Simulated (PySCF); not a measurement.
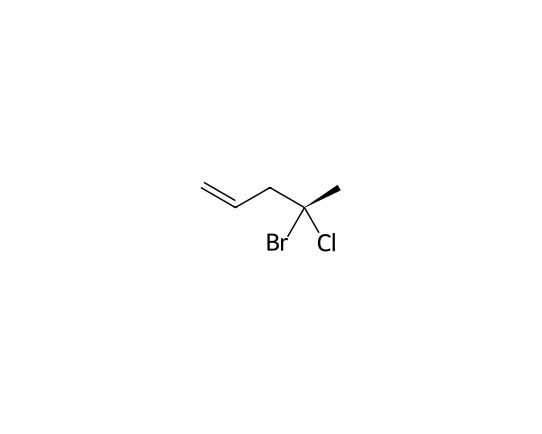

Computed geometry: GFN2-xTB optimisation. No frequency run is at hand to confirm it as a minimum. Method: CAM-B3LYP/def2-SVPD, gas phase (PySCF 2.14.0). Excitations: vertical, linear response.

**Estimate the dipole moment.**

2.32 D.

**Give the mean static polarisability at this level.**

96.8 bohr³.

**Give the brightest of the 8 lowest singlets at this level.**

7.01 eV.

**Give the HOMO energy (Kohn–Sham orbital) at this level.**

−9.28 eV.

The geometry is semi-empirical. Around Br such bond lengths and angles can be off by a tenth of an ångström or more and by several degrees, and values that hang on the shape move with them.

The TDDFT CAM-B3LYP/def2-SVPD run behind this (15 atoms in its input) took 3.5 min of wall time on one thread of Intel Xeon at 2.5 GHz, with a peak memory of 1.2 GiB. The host was shared with other jobs, which can slow a run.
